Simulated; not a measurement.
# Where Cl sits on Ag(100)

Cl atoms on one face of an Ag(100) slab of four planes, one for every four atoms of the outermost plane. The atoms were relaxed with PBE. Deeper planes are drawn paler.

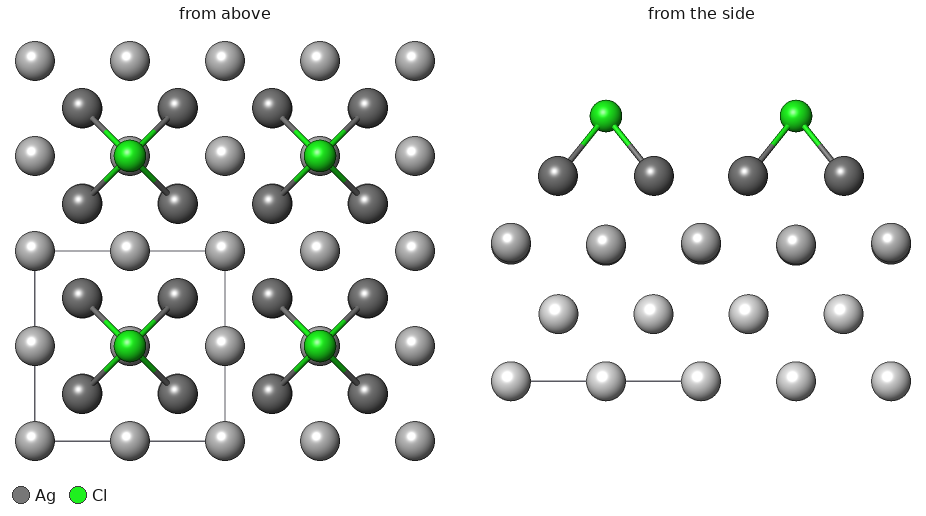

Each Cl sits in a hollow between four atoms, 1.82 Å above the outermost plane of Ag, with Cl–Ag distances of 2.76 Å. Whether another site would be lower in energy isn't told by this run.

Cost of the run (relaxation of atoms and DOS, PBE, Ag16Cl, 17 atoms, k-mesh 6×6×1, cutoff 420 eV): 2.6 min of wall time on 4 threads of Arm Neoverse V2, shared host.
